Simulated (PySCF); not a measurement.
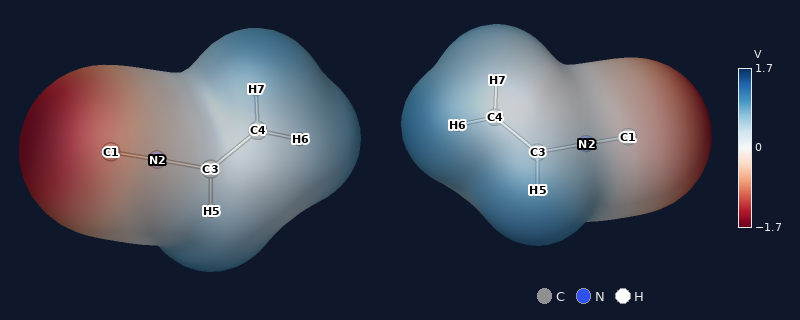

*C$_{3}$H$_{3}$N, SMILES `[C-]#[N+]C=C`. Electrostatic potential on the surface of electron density 0.001 a.u. (back view left, front view right).*

PySCF calculation, PBE0/def2-SVP, gas phase; geometry: GFN2-xTB. No frequency check shows the geometry to be a minimum.

Geometry (Å), atoms numbered from 1:

```
C1      -1.8942   -0.2683    0.0000
N2      -0.7796    0.0790    0.0000
C3       0.5103    0.4952    0.0000
C4       1.5335   -0.3472    0.0000
H5       0.6287    1.5718    0.0000
H6       2.5470    0.0112    0.0000
H7       1.3841   -1.4138    0.0000
```

Q: Where are the extremes of the potential on the surface?

A: Highest: 1.20 V, 1.3 Å from H5. Further maxima include 0.93 V, 1.3 Å from H7. Lowest: −1.60 V, 2.0 Å from C1. Further minima include −0.04 V, off the C3–C4 bond (2.1 to 2.2 Å from its atoms), and at like points elsewhere. The surface is sampled at points, so like sites can differ by a few per cent and only the strongest of them is named.

Q: What volume does the surface enclose, and what is the dipole moment?

A: About 82 Å³; the dipole moment is 3.5 D.

Time and hardware: the PySCF run behind this (7 atoms in its input) took 3 s of wall time on one thread of AMD EPYC 9R45 (Zen 5). The host was shared with other jobs.
